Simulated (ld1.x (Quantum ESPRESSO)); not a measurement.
**A TM potential for lutetium, from input to tests**

Do these settings give a usable potential? It is generated, then checked for transferability, scattering, ghosts and hardness.

The numbers are computed with ld1.x (Quantum ESPRESSO) 7.5 (PBE, scalar-relativistic, spin-unpolarised reference atom).

### Step 1. Settings

The settings as typed:

| Quantity | Value |
| --- | --- |
| element | lutetium (Lu, Z = 71) |
| type | norm-conserving Troullier–Martins (Kleinman–Bylander form) |
| frozen core | [Kr] 4d10 |
| valence charge | 25 |
| reference configuration | 4f14 5s2 5p6 5d1 6s2 6p0 |
| partial waves | 5s (bound): rc 1.15 bohr; 5p (bound): rc 2.20 bohr; 5d (bound): rc 2.80 bohr; 4f (bound): rc 0.70 bohr |
| occupied shells without a wave | 6s |
| local potential | all-electron potential smoothed inside 2.60 bohr (lloc = -1) |
| core correction | a·sin(br)/r model core, default radius (core density twice the valence density) |

The nodes and maxima of the atom's own shells, from an earlier all-electron run, set the scale for the radii.

All-electron outer shells of the reference configuration (PBE, scalar-relativistic, ld1.x):

| shell | level (eV) | outermost node (bohr) | outermost maximum (bohr) |
| --- | --- | --- | --- |
| 4p | -358.18 | 0.25 | 0.47 |
| 4d | -191.92 | 0.23 | 0.48 |
| 5s | -61.06 | 0.57 | 1.04 |
| 5p | -31.66 | 0.61 | 1.19 |
| 4f | -9.62 | – | 0.47 |
| 6s | -4.66 | 1.41 | 3.08 |
| 5d | -1.75 | 0.68 | 1.84 |
| 6p | -1.34 | 1.73 | 4.26 |

### Step 2. Generation

Lu.in reads:

```
 &input
   title='Lu', zed=71., rel=1, dft='PBE', iswitch=3,
   config='[Xe] 4f14 5d1 6s2 6p0',
   nld=4, rlderiv=3.05, eminld=-6.0, emaxld=5.0, deld=0.02
 /
 &inputp
   pseudotype=2, tm=.true., lloc=-1, rcloc=2.60,
   nlcc=.true.,
   file_pseudopw='Lu.UPF', file_wfcaegen='ae.wfc', file_wfcncgen='nc.wfc', file_beta='beta', file_chi='chi'
 /
4
5S  1  0   2.00   0.00  1.15  1.15  0.0
5P  2  1   6.00   0.00  2.20  2.20  0.0
5D  3  2   1.00   0.00  2.80  2.80  0.0
4F  4  3  14.00   0.00  0.70  0.70  0.0
 &test
   configts(1)='4f14 5s2 5p6 5d1 6s2 6p0'
 /
```

Run with:

```console
$ ld1.x < Lu.in > Lu.out
```

Output in Lu.out (without the banner and most projector matrices):

```text
     Program LD1 v.7.5
     --------------------------- All-electron run ----------------------------

     Lu
     scalar relativistic calculation

     atomic number is 71.00
     dft =PBE   lsd =0 sic =0 latt =0  beta=0.20 tr2=1.0E-14
     Exchange-correlation= PBE
                           (   1   4   3   4   0   0   0)
     mesh =1271 r(mesh) = 100.71756 a.u. xmin = -7.00 dx = 0.01250
     1 Ry =  13.60569312 eV, c = 137.03599908

     n l     nl                  e(Ry)          e(Ha)          e(eV)
     1 0     1S 1( 2.00)     -4648.5360     -2324.2680    -63246.5547
     2 0     2S 1( 2.00)      -791.2845      -395.6422    -10765.9736
     2 1     2P 1( 6.00)      -696.0548      -348.0274     -9470.3078
     3 0     3S 1( 2.00)      -179.3236       -89.6618     -2439.8215
     3 1     3P 1( 6.00)      -150.7516       -75.3758     -2051.0794
     4 0     4S 1( 2.00)       -35.6988       -17.8494      -485.7065
     4 1     4P 1( 6.00)       -26.3256       -13.1628      -358.1779
     3 2     3D 1(10.00)      -116.4756       -58.2378     -1584.7315
     5 0     5S 1( 2.00)        -4.4877        -2.2439       -61.0585
     5 1     5P 1( 6.00)        -2.3270        -1.1635       -31.6611
     4 2     4D 1(10.00)       -14.1055        -7.0527      -191.9148
     4 3     4F 1(14.00)        -0.7073        -0.3537        -9.6238
     5 2     5D 1( 1.00)        -0.1286        -0.0643        -1.7493
     6 0     6S 1( 2.00)        -0.3424        -0.1712        -4.6591
     6 1     6P 1( 0.00)        -0.0988        -0.0494        -1.3448

     final scf error:  8.3E-15 reached in  37 iterations

     Etot =  -29126.697660 Ry,  -14563.348830 Ha, -396288.910042 eV

     Ekin =   31830.985536 Ry,   15915.492768 Ha,  433082.621009 eV
     Encl =  -71781.075823 Ry,  -35890.537911 Ha, -976631.289685 eV
     Eh   =   11423.681959 Ry,    5711.840979 Ha,  155427.111063 eV
     Exc  =    -600.289331 Ry,    -300.144666 Ha,   -8167.352428 eV

     normalization and overlap integrals

     s(1S/1S) =  1.000000  <r> =   0.0193  <r2> =    0.0005  r(max) =   0.0121
     s(2S/2S) =  1.000000  <r> =   0.0818  <r2> =    0.0079  r(max) =   0.0689
     s(2P/2P) =  1.000000  <r> =   0.0729  <r2> =    0.0065  r(max) =   0.0564
     s(3S/3S) =  1.000000  <r> =   0.2126  <r2> =    0.0517  r(max) =   0.1969
     s(3P/3P) =  1.000000  <r> =   0.2123  <r2> =    0.0523  r(max) =   0.1920
     s(4S/4S) =  1.000000  <r> =   0.4779  <r2> =    0.2579  r(max) =   0.4437
     s(4P/4P) =  1.000000  <r> =   0.5078  <r2> =    0.2935  r(max) =   0.4664
     s(3D/3D) =  1.000000  <r> =   0.1925  <r2> =    0.0434  r(max) =   0.1572
     s(5S/5S) =  1.000000  <r> =   1.1711  <r2> =    1.5453  r(max) =   1.0380
     s(5P/5P) =  1.000000  <r> =   1.3946  <r2> =    2.2180  r(max) =   1.1910
     s(4D/4D) =  1.000000  <r> =   0.5475  <r2> =    0.3481  r(max) =   0.4782
     s(4F/4F) =  1.000000  <r> =   0.7246  <r2> =    0.7011  r(max) =   0.4664
     s(5D/5D) =  1.000000  <r> =   2.9304  <r2> =   11.0633  r(max) =   1.8447
     s(6S/6S) =  1.000000  <r> =   3.6444  <r2> =   15.1664  r(max) =   3.0797
     s(6P/6P) =  1.000000  <r> =   5.3952  <r2> =   33.9240  r(max) =   4.2623

     ------------------------ End of All-electron run ------------------------

     --------------------- Generating NC pseudopotential ---------------------

      Generating local potential from pseudized AE potential:
      Matching radius rcloc =   2.6000

      Local pseudo, rcloc= 2.618 Estimated cut-off energy=     3.58 Ry

      Computing core charge for nlcc:

       r > 0.57 : true rho core
       r < 0.57 : rho core = a sin(br)/r    a= 102.00  b=   4.31

      Integrated core pseudo-charge :  22.62

      Wfc   5S  rcut= 1.147  Using Troullier-Martins method

      Wfc   5P  rcut= 2.197  Using Troullier-Martins method

      Wfc   5D  rcut= 2.822  Using Troullier-Martins method

      Wfc   4F  rcut= 0.696  Using Troullier-Martins method

     ------------------- End of pseudopotential generation -------------------

     [... the all-electron block is printed once more ...]


     Computing logarithmic derivative in   3.06053

       Warning: n=4, l=3 expected 0 nodes, found 1
       Setting wfc to zero for this iteration
       (This warning will only be printed once per wavefunction)

       Warning: n=1, l=0 expected 0 nodes, found 1
       Setting wfc to zero for this iteration
       (This warning will only be printed once per wavefunction)

       Warning: n=2, l=1 expected 0 nodes, found 1
       Setting wfc to zero for this iteration
       (This warning will only be printed once per wavefunction)

     Computing logarithmic derivative in   3.06053
     Computing the partial wave expansion
     R is outside the sphere for l=    0 j= 0.00
     R is outside the sphere for l=    1 j= 0.00
     R is outside the sphere for l=    2 j= 0.00
     R is outside the sphere for l=    3 j= 0.00

     ---------------------- Testing the pseudopotential ----------------------

     Lu
     scalar relativistic calculation

     atomic number is 71.00   valence charge is 25.00
     dft =PBE   lsd =0 sic =0 latt =0  beta=0.20 tr2=1.0E-14
     mesh =1271 r(mesh) = 100.71756 xmin = -7.00 dx = 0.01250

     n l     nl             e AE (Ry)        e PS (Ry)    De AE-PS (Ry)
     4 3     4F   1(14.00)       -0.70733       -0.70672       -0.00061
     1 0     5S   1( 2.00)       -4.48772       -4.48779        0.00008
     2 1     5P   1( 6.00)       -2.32704       -2.32705        0.00000
     3 2     5D   1( 1.00)       -0.12857       -0.12857       -0.00000
     2 0     6S   1( 2.00)       -0.34244       -0.36151        0.01908  !
     3 1     6P   1( 0.00)       -0.09884       -0.09734       -0.00150

     eps = 9.0E-15  iter = 23

     Etot =  -29126.697660 Ry,  -14563.348830 Ha, -396288.910042 eV
     Etotps =  -630.557957 Ry,    -315.278979 Ha,   -8579.178063 eV

     Ekin =     759.367520 Ry,     379.683760 Ha,   10331.721439 eV
     Encl =   -1088.972108 Ry,    -544.486054 Ha,  -14816.220319 eV
     Ehrt =     529.033650 Ry,     264.516825 Ha,    7197.869499 eV
     Ecxc =    -146.498294 Ry,     -73.249147 Ha,   -1993.210833 eV
     (Ecc =     -75.763760 Ry,     -37.881880 Ha,   -1030.818470 eV)
     Epseu=    -683.488725 Ry,    -341.744363 Ha,   -9299.337850 eV

     ---------------------- End of pseudopotential test ----------------------
```

It took 2.8 s on 1 thread of Neoverse-V2, shared host. This counts the later configuration tests of the new file too.

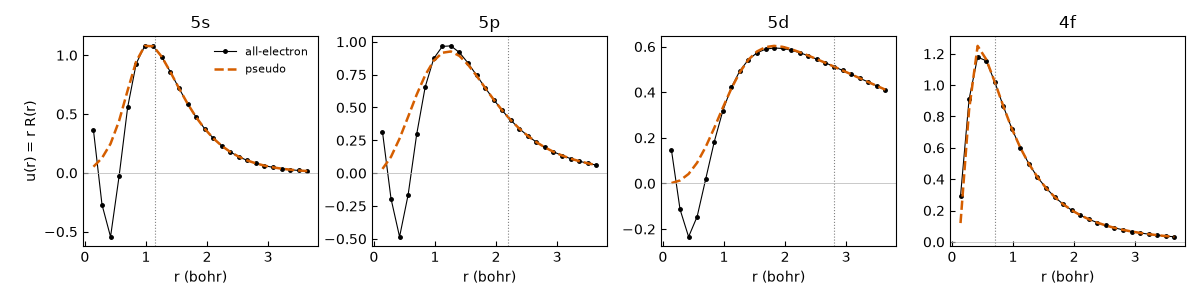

All-electron and pseudo partial waves (5s, 5p, 5d, 4f), with the matching radii dotted. The curves join 26 sampled radii, too few to resolve the innermost nodes.

[end of part 1 of 2]
